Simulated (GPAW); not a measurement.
**C2HFS (SMILES FC#CS), run twice**

Aim: energy and one-electron properties of C2HFS at RPBE/real-space grid (scalar-relativistic datasets).

Program for the calculation: GPAW 26.7.0.

2 further runs of the same task are left out: 1 that didn't finish, 1 set aside as unsound or not needed.

## Step 1: The molecule

C2HFS has 5 atoms, charge 0, and is taken as a singlet. SMILES: `FC#CS`. Geometry: relaxed at GFN2-xTB.

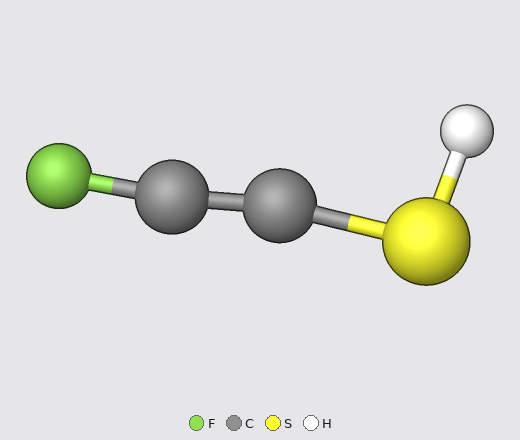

The structure, seen from a chosen angle (fluorine green, carbon grey, sulfur yellow, hydrogen white).

## Step 2: The input as first written

Input file sp.py:

```python
import numpy as np
from ase import Atoms
from ase.units import Bohr
from gpaw import GPAW

# Structure
positions_bohr = np.array(
              [[  2.816637,  -2.719580,   2.560976],
               [  1.273619,  -1.574576,   1.067998],
               [ -0.190258,  -0.257211,  -0.058468],
               [ -2.284641,   1.089238,  -2.066378],
               [ -1.615357,   3.462129,  -1.504128]])
molecule = Atoms(["F", "C", "C", "S", "H"], positions=positions_bohr * Bohr)
molecule.center(vacuum=4.5)

# Calculator
gpaw_calc = GPAW(mode="fd", h=0.2, xc="RPBE", charge=3, maxiter=80, txt="-")
molecule.calc = gpaw_calc

energy = molecule.get_potential_energy()
print(f"Energy: {energy:.5f} eV")
forces = molecule.get_forces()
print("Forces (eV/Ang)")
for symbol, f in zip(molecule.symbols, forces):
    print(f'{symbol:2} {f[0]:9.4f} {f[1]:9.4f} {f[2]:9.4f}')
homo, lumo = gpaw_calc.get_homo_lumo()
print(f"HOMO: {homo:.3f} eV")
print(f"LUMO                    {lumo:.3f} eV")
print(f"Gap                     {lumo - homo:.3f} eV")
```

Run with:

```sh
$ python sp.py
```

Standard output:

```text
[...]
Number of symmetries: 1
[...]
  Number of IBZ points: 1
[...]
Spin-components: 1 (collinear spins)
Bands:           16
[...]
  Valence electrons: 22.0
[...]
  Grid points: [60 60 56]
  Charge: 3.0  # |e|
[...]
    cutoffs:
[...]
occupation numbers:
  # Zero width
[...]
xc functional:
  name: RPBE with 2 nearest neighbor stencil
[...]
|iter     |     time |      energy | eigst |  dens |
[...]
|iter:   1| 00:00:09 |   10.167726 | +1.40 |       |
[...]
|iter:  16| 00:01:10 |   25.589650c| -7.70c| -6.00c|
Converged in 16 steps
[...]
Energy contributions relative to reference atoms: (reference = -15649.164874)
Energy contributions:
  Kinetic:         -19.163050
  Coulomb:          37.730360
  Zero:              0.961416
  External:          0.000000
  Xc:                6.060925
  Entropy:           0.000000
  Spinorbit:         0.000000
  ----------------------------
  Free energy:      25.589650
  Extrapolated:     25.589650
dipole moment: (16.402834, 17.861194, 16.100815)  # |e|*Ang
Fermi level: -29.212
Eigenvalues  # (at kpt = [0.000, 0.000, 0.000])
| band index |      eig [eV] | occ [0-2] |
|------------|---------------|-----------|
|          0 |       -53.891 |     2.000 |
|          1 |       -43.707 |     2.000 |
|          2 |       -41.803 |     2.000 |
|          3 |       -36.540 |     2.000 |
|          4 |       -34.557 |     2.000 |
|          5 |       -33.448 |     2.000 |
|          6 |       -33.428 |     2.000 |
|          7 |       -31.780 |     2.000 |
|          8 |       -30.593 |     2.000 |
|          9 |       -29.212 |     1.000 |
|         10 |       -28.024 |     0.000 |
|         11 |       -22.503 |     0.000 |
[...]
Gap: 1.381 eV
Transition (v -> c):
[...]
Forces (eV/Ang)
F    -3.5015    2.4025   -3.5823
C    10.2981   -8.6211    9.2561
C    -7.9669    6.6723   -6.8673
S     0.2571   -3.1625    0.4278
H     0.6065    2.6311    0.5229
HOMO: -29.212 eV
LUMO                    -28.024 eV
Gap                     1.188 eV
```

Run time: 72 s. Hardware: 1 thread of AMD EPYC (Zen 3), shared host; peak memory 0.58 GiB.

## Step 3: Diagnosis

The program ended normally, but the settings are unsound, so its numbers aren't properties of the molecule.

Cause: the charge typed isn't that of the species meant. Among its listed settings the sound run differs in this, and the input shows the rest: charge 0 in place of 3.

## Step 4: The mended input

Input file calc.py:

```python
import numpy as np
from ase import Atoms
from ase.units import Bohr, Debye
from gpaw import GPAW

positions_bohr = np.array(
              [[  2.816637,  -2.719580,   2.560976],
               [  1.273619,  -1.574576,   1.067998],
               [ -0.190258,  -0.257211,  -0.058468],
               [ -2.284641,   1.089238,  -2.066378],
               [ -1.615357,   3.462129,  -1.504128]])
molecule = Atoms(["F", "C", "C", "S", "H"], positions=positions_bohr * Bohr)
molecule.center(vacuum=4.5)

dft = GPAW(mode="fd", h=0.2, xc="RPBE", maxiter=100, txt="-")
molecule.calc = dft

energy = molecule.get_potential_energy()
print(f"Energy = {energy:.5f} eV")
forces = molecule.get_forces()
print("Forces (eV/Ang)")
for symbol, f in zip(molecule.symbols, forces):
    print(f'{symbol:2} {f[0]:9.4f} {f[1]:9.4f} {f[2]:9.4f}')
dipole = molecule.get_dipole_moment() / Debye
print(f"Dipole                  {np.linalg.norm(dipole):.3f} D")
homo, lumo = dft.get_homo_lumo()
print(f"HOMO                    {homo:.3f} eV")
print(f"LUMO                    {lumo:.3f} eV")
print(f"Gap                     {lumo - homo:.3f} eV")
```

Run with:

```sh
$ python3 calc.py
```

Standard output:

```text
[...]
Number of symmetries: 1
[...]
  Number of IBZ points: 1
[...]
Spin-components: 1 (collinear spins)
Bands:           17
[...]
  Valence electrons: 22.0
[...]
  Grid points: [60 60 56]
  Charge: 0.0  # |e|
[...]
    cutoffs:
[...]
occupation numbers:
  # Zero width
[...]
xc functional:
  name: RPBE with 2 nearest neighbor stencil
[...]
|iter     |     time |      energy | eigst |  dens |
[...]
|iter:   1| 00:00:09 |  -28.128618 | +1.14 |       |
[...]
|iter:  15| 00:01:07 |  -25.554325c| -7.48c| -5.95c|
Converged in 15 steps
[...]
Energy contributions relative to reference atoms: (reference = -15649.164874)
Energy contributions:
  Kinetic:          31.059832
  Coulomb:         -32.110598
  Zero:              0.892877
  External:          0.000000
  Xc:              -25.396438
  Entropy:           0.000000
  Spinorbit:         0.000000
  ----------------------------
  Free energy:     -25.554325
  Extrapolated:    -25.554325
dipole moment: (0.005081, 0.162486, -0.004632)  # |e|*Ang
Fermi level: -3.453
Eigenvalues  # (at kpt = [0.000, 0.000, 0.000])
| band index |      eig [eV] | occ [0-2] |
|------------|---------------|-----------|
|          0 |       -32.673 |     2.000 |
|        ... |               |           |
|          3 |       -15.527 |     2.000 |
|          4 |       -12.559 |     2.000 |
|          5 |       -12.452 |     2.000 |
|          6 |       -12.203 |     2.000 |
|          7 |       -10.033 |     2.000 |
|          8 |        -8.312 |     2.000 |
|          9 |        -6.930 |     2.000 |
|         10 |        -5.716 |     2.000 |
|         11 |        -1.191 |     0.000 |
|         12 |        -0.969 |     0.000 |
[...]
Gap: 4.525 eV
Transition (v -> c):
[...]
Forces (eV/Ang)
F     0.0951   -0.3107    0.1292
C     0.8133   -0.4699    0.7184
C    -0.8944    0.5393   -0.8398
S    -0.1702   -0.3004   -0.0753
H     0.0165    0.5363   -0.0073
Dipole                  0.781 D
HOMO                    -5.716 eV
LUMO                    -1.191 eV
Gap                     4.525 eV
```

Wall time 69 s (1 thread of AMD EPYC (Zen 3), shared host); peak memory 0.56 GiB.

## Step 5: What came out

Level: RPBE/real-space grid (scalar-relativistic datasets).

| quantity | value |
| --- | --- |
| energy as printed (from the program's reference atoms) | -25.5543 eV |
| dipole moment | 0.78 D |
| HOMO energy | -5.72 eV |
| LUMO energy | -1.19 eV |
| HOMO–LUMO gap | 4.53 eV |
